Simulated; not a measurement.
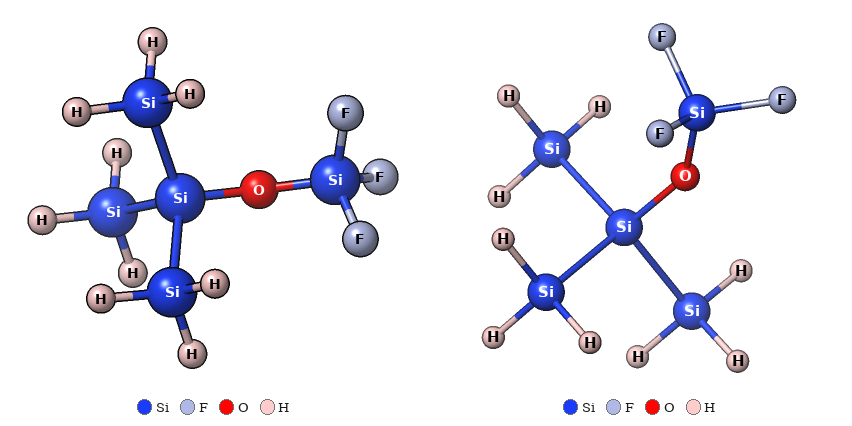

Both panels show the same species.

Question: Give the formula.

Answer: F3H9OSi5, 18 atoms: 3 fluorine, 9 hydrogen, 1 oxygen and 5 silicon.

Question: Count the bonded pairs by element.

Answer: 9 Si–H, 3 F–Si, 3 Si–Si, 2 O–Si. Sticks follow a distance rule.

More results for the same structure follow; atom numbers are the same in all pictures, views and colours differ. Computed geometry: PBE0-D4/def2-TZVP optimisation.

**Vibrations**

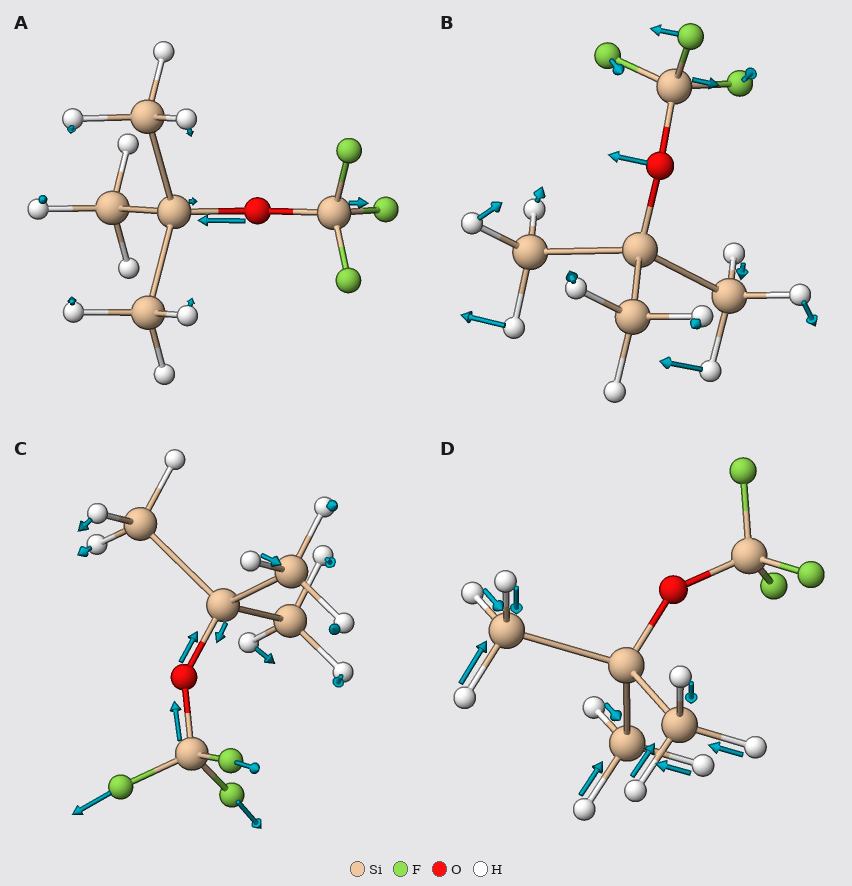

4 normal modes of one molecule or complex, as arrows. Harmonic vibrations computed with RKS PBE0-D4/def2-TZVP at a stationary point of the same level.

Question: Match the panels to the wavenumbers 388 cm⁻¹, 878 cm⁻¹, 1151 cm⁻¹, 2215 cm⁻¹.

Answer: A: 1151 cm⁻¹, out-of-phase stretching of 2 O–Si bonds
B: 388 cm⁻¹, angle bending
C: 878 cm⁻¹
D: 2215 cm⁻¹, in-phase stretching of 9 Si–H bonds

**Charges**

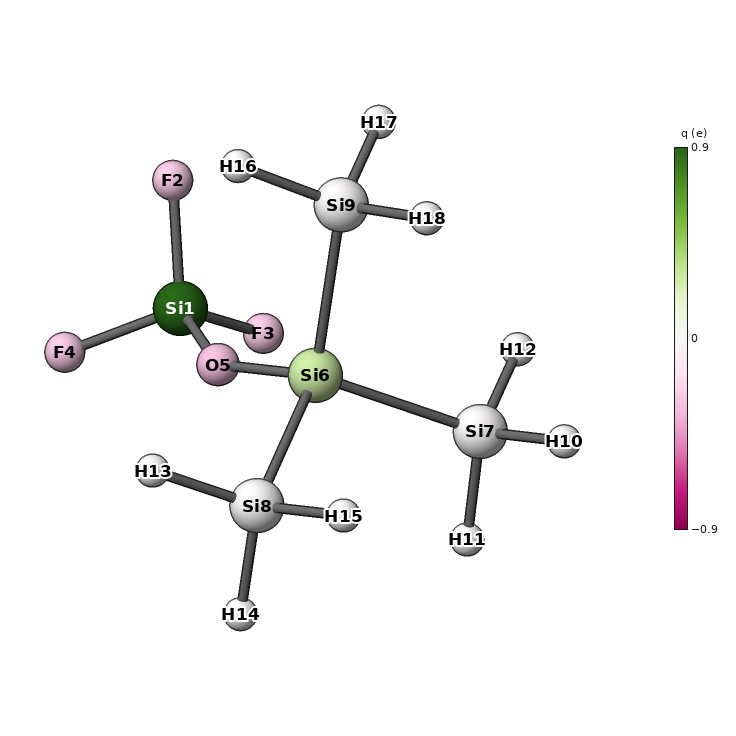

Atoms are coloured by their Mulliken charges. Properties computed with RKS PBE0-D4/def2-TZVP.

Question: Which atom carries the highest charge (most positive or least negative)?

Answer: Si1 (0.89 e).

Question: And the lowest?

Answer: O5 (−0.32 e).

Give the Mulliken charges atom by atom.

```tsv
atom	value (e)
Si1	0.89
F2	−0.28
F3	−0.28
F4	−0.28
O5	−0.32
Si6	0.28
Si7	−0.02
Si8	0.00
Si9	−0.02
H10	0.00
H11	0.00
H12	0.01
H13	0.00
H14	0.00
H15	0.00
H16	0.00
H17	0.01
H18	0.00
```

**Dipole moment**

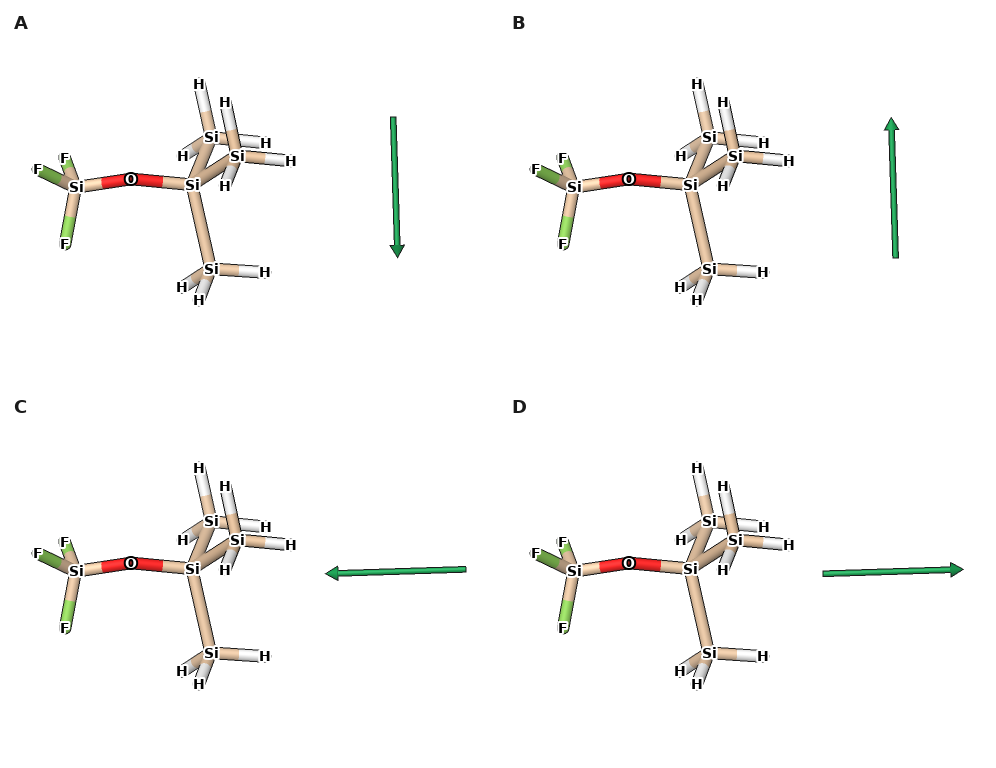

The same molecule four times, each with an arrow. Properties computed with RKS PBE0-D4/def2-TZVP.

Question: Which arrow points along the dipole moment, from the negative to the positive end?

Answer: D. The dipole moment is 1.94 D.

Mulliken values depend strongly on the basis set and can even reverse the polarity of a bond.

Wall times with 18 atoms in the input: PBE0-D4/def2-TZVP relaxation, 51 s; PBE0-D4/def2-TZVP vibrational analysis, 4.2 min. They ran on one NVIDIA H100 GPU, with 4 threads of AMD EPYC 7R13. Launch command: `dft run in.yaml --threads 4 --pin off --events-out ev --progress --plain --max-ram 66560MiB --backend cuda --devices 0, --max-vram 37GiB`. This isn't a like-for-like benchmark. The hosts and some GPUs were shared, so the times are rough. The program was a development build.
